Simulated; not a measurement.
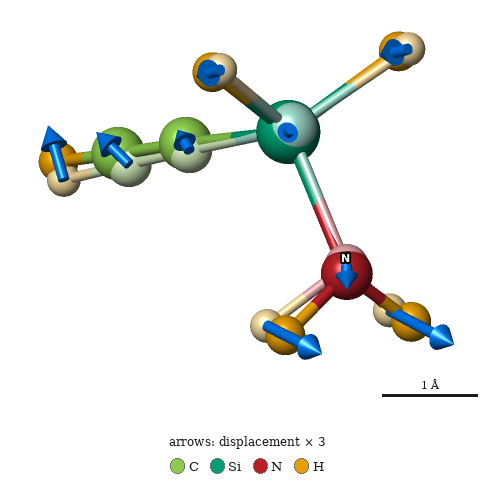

This is a relaxation of C2H5NSi. The starting structure is drawn faded, the final one solid; blue arrows show the displacements, magnified 3 times. The two geometries are superimposed by the best rigid fit.

Style: ball-and-stick. Shown from a free direction.

The run was meant to prepare an end point of a later path (inversion) calculation, from a guessed geometry; whether the relaxed structure still is that end point isn't judged here.

Computed with RKS PBE0/6-31G* in the program. Set-up: no spin polarisation; force threshold 0.015 eV/Å; at most 40 steps.

Describe the change and its energy.

Answer. An H atom moves most after the best rigid fit: 0.36 Å. By element the largest moves are H 0.36 Å, C 0.18 Å, N 0.09 Å, Si 0.09 Å. Near-neighbour distances that change, for instance: N–Si 1.629 → 1.727 Å, H–N 1.076 → 1.012 Å, H–Si 1.534 → 1.486 Å, C–H 1.109 → 1.069 Å. Bond angles that change, for instance: Si–N–H 107.9° → 118.5°, Si–N–H 109.9° → 118.5°, C–Si–N 110.2° → 115.9°. Over 5 geometry steps the energy falls by 0.565 eV. Largest force component: 6 eV/Å at the start, 0.0075 eV/Å at the end.

The PBE0/6-31G* relaxation behind this (9 atoms in its input) took 41 s of wall time on one thread of Intel Xeon at 2.5 GHz (Skylake/Cascade Lake), with a peak memory of 0.16 GiB. Command: `dft run input.yaml --threads 1 --pin off --max-ram 2048MiB --backend cpu --events-out ev --progress --plain --runs-dir out`. The host was shared, and the program was a development build.
